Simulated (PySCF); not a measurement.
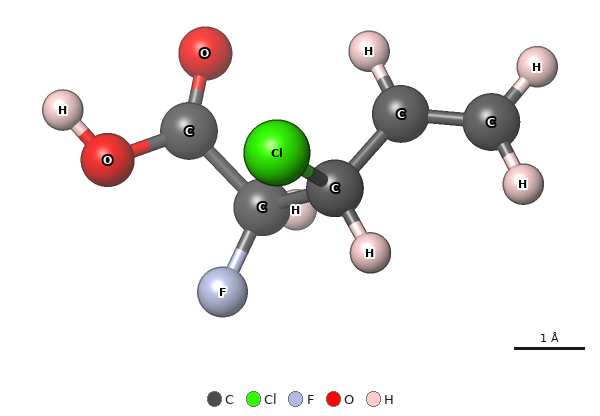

The structure (ball-and-stick view, seen at a tilt). Bond lengths as drawn: C–C 1.32 to 1.53 Å, C–Cl 1.81 Å, C–F 1.37 Å, C–H 1.08 to 1.10 Å, C–O 1.20 to 1.32 Å and H–O 0.97 Å.

NMR shielding calculation of C5H6ClFO2

The run: NMR shielding calculation of C5H6ClFO2. Method and program: GIAO CAM-B3LYP/pcSseg-1 NMR shielding, non-relativistic, gas phase (PySCF 2.14.0).

The geometry comes from this level: GFN2-xTB. It belongs to a series of runs on one base structure; here: CAM-B3LYP/pcSseg-1; guess atom; damp 0.3. Figures and captions count atoms from 1; the log counts them from 0 in places.

The input:
```
{"job": {"kind": "nmr", "xc": "CAM-B3LYP", "basis": "pcSseg-1", "pop": true, "scf": {"guess": "atom", "damp": 0.3}}, "charge": 0, "multiplicity": 1}
C     -2.657833     0.262077    -0.284136
C     -1.359480     0.468383    -0.161840
C     -0.331068    -0.436399    -0.750831
Cl     0.426762     0.404609    -2.159230
C      0.765325    -0.806255     0.255383
F      1.434117    -1.922822    -0.167054
C      1.730628     0.364901     0.454158
O      1.411556     1.379768     1.009453
O      2.927472     0.128273    -0.048300
H     -3.377210     0.941341     0.137620
H     -3.052550    -0.591671    -0.810336
H     -0.967393     1.331752     0.356051
H     -0.771922    -1.353435    -1.149496
H      0.302973    -1.056170     1.220795
H      3.514207     0.893637     0.064540
```

The first line tells a small driver script what to run in PySCF; the rest is the geometry in Å.

Hardware: 1 CPU thread, shared host.

Launch command:
```bash
OMP_NUM_THREADS=1 python <driver script> task.json out
```

What the program printed:
```
damping 0.30 in the first 6 cycles
final grid: 134040 points
cycle   1  E = -904.1198947833  dE =  2.696e+00  |g| = 1.217e+00  |ddm| = 3.633e+00
cycle   2  E = -904.3163073972  dE = -1.964e-01  |g| = 7.067e-01  |ddm| = 1.149e+00
cycle   3  E = -904.3581071582  dE = -4.180e-02  |g| = 5.040e-01  |ddm| = 6.621e-01
cycle   4  E = -904.3729564387  dE = -1.485e-02  |g| = 4.066e-01  |ddm| = 5.030e-01
cycle   5  E = -904.3815152558  dE = -8.559e-03  |g| = 3.393e-01  |ddm| = 4.155e-01
cycle   6  E = -904.3439319876  dE =  3.758e-02  |g| = 5.765e-01  |ddm| = 5.166e-01
cycle   7  E = -904.2616185974  dE =  8.231e-02  |g| = 9.241e-01  |ddm| = 8.160e-01
cycle   8  E = -904.4003582319  dE = -1.387e-01  |g| = 3.994e-02  |ddm| = 4.745e-01
cycle   9  E = -904.4005482489  dE = -1.900e-04  |g| = 2.231e-02  |ddm| = 2.991e-02
cycle  10  E = -904.4006299646  dE = -8.172e-05  |g| = 2.128e-03  |ddm| = 1.296e-02
cycle  11  E = -904.4006307034  dE = -7.388e-07  |g| = 1.009e-03  |ddm| = 2.278e-03
cycle  12  E = -904.4006308926  dE = -1.892e-07  |g| = 2.458e-04  |ddm| = 8.306e-04
cycle  13  E = -904.4006309051  dE = -1.253e-08  |g| = 7.847e-05  |ddm| = 2.371e-04
cycle  14  E = -904.4006309065  dE = -1.354e-09  |g| = 1.415e-05  |ddm| = 9.301e-05
cycle  15  E = -904.4006309065  dE = -4.502e-11  |g| = 5.413e-06  |ddm| = 1.904e-05
converged SCF energy = -904.4006309065

GIAO shielding tensors (ppm)
atom      isotropic    diamagn.    paramagn.     s11        s22        s33       span
  0 C       56.707     252.225    -195.518    -58.204     69.259    159.066    217.270
  1 C       37.931     256.068    -218.137    -92.258     50.310    155.740    247.998
  2 C      114.013     245.718    -131.705    103.290    117.505    121.245     17.955
  3 Cl     749.933    1147.849    -397.916    544.828    658.076   1046.895    502.067
  4 C       85.854     243.737    -157.883     64.316     78.361    114.885     50.569
  5 F      386.555     469.745     -83.190    348.275    391.600    419.790     71.515
  6 C        7.332     252.022    -244.690    -97.205     42.235     76.965    174.170
  7 O      -87.012     404.480    -491.491   -317.486   -221.711    278.163    595.650
  8 O      122.746     387.612    -264.867    -37.635    175.223    230.649    268.284
  9 H       26.244      28.869      -2.625     23.534     25.004     30.195      6.661
 10 H       26.167      30.418      -4.252     22.277     25.321     30.901      8.624
 11 H       25.044      31.907      -6.863     21.478     23.552     30.102      8.624
 12 H       27.207      31.464      -4.257     24.707     24.862     32.052      7.345
 13 H       26.623      29.831      -3.208     22.806     27.975     29.086      6.280
 14 H       24.982      28.412      -3.430     19.032     22.273     33.640     14.608
```

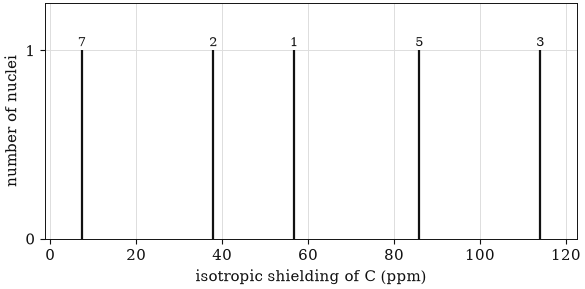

Isotropic shieldings of the carbon nuclei in this fixed geometry, labelled by atom number; shielding grows to the right, so chemical shift grows to the left. The least shielded is C7 (7.3 ppm), the most shielded C3 (114.0 ppm).

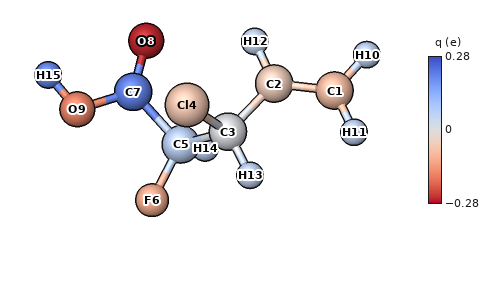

Hirshfeld charges, as the colour of each atom (ball-and-stick view, seen at a tilt; atoms are numbered from 1 in the order of the input). By element: C −0.08 to +0.21, Cl −0.06, F −0.11, O −0.26 to −0.16 and H +0.04 to +0.20 e.

Key numbers:

```json
{"quantity": "outcome", "value": "converged"}
{"quantity": "total energy", "value": "−904.400631 hartree"}
{"quantity": "HOMO", "value": "−9.42 eV"}
{"quantity": "LUMO", "value": "0.53 eV"}
{"quantity": "dipole moment", "value": "1.36 D"}
{"quantity": "isotropic shielding, C", "value": "7.3 to 114.0 ppm"}
{"quantity": "isotropic shielding, Cl", "value": "749.9 ppm"}
{"quantity": "isotropic shielding, F", "value": "386.6 ppm"}
{"quantity": "isotropic shielding, O", "value": "−87.0 to 122.7 ppm"}
{"quantity": "isotropic shielding, H", "value": "25.0 to 27.2 ppm"}
{"quantity": "wall time", "value": "48 s"}
{"quantity": "peak memory", "value": "1 GiB"}
```

Remarks:

Settings chosen away from the usual ones: CAM-B3LYP/pcSseg-1; guess atom; damp 0.3.

Hardware: one thread of Arm Neoverse V1. The machine was shared with other jobs.
